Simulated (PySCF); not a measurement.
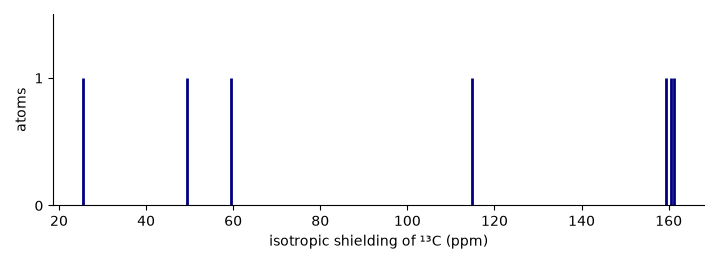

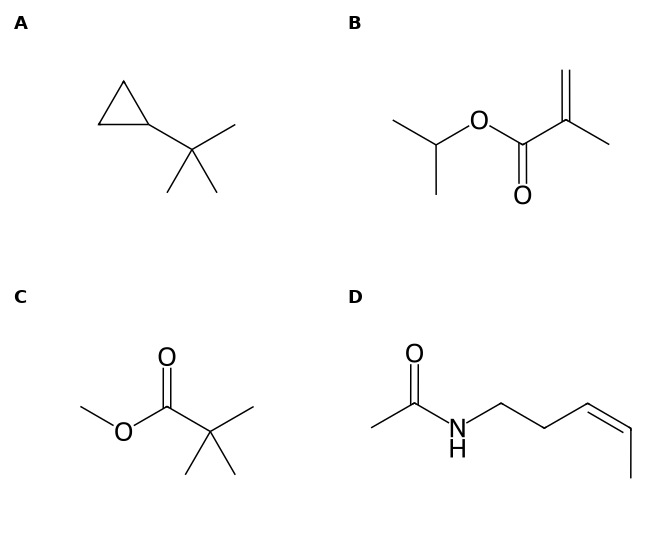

The sticks are computed shieldings of one of the molecules, for one fixed geometry (PBE0-D3(BJ)/def2-SVP) with near-equal lines merged to their mean. Low shielding means a high chemical shift. Method: GIAO KT3/pcSseg-1 NMR shielding, non-relativistic, gas phase (PySCF 2.14.0).

### Match the spectrum to a structure.

B, `C=C(C)C(=O)OC(C)C`. Its 7 C atoms give lines at 25.5, 49.3, 59.4, 114.9, 159.5, 160.5, 161.3 ppm.

Run times: 4 timed runs behind this (KT3/pcSseg-1 NMR shielding; inputs of 20 to 22 atoms) took 41 to 73 s of wall time each, on one thread (processor not recorded).
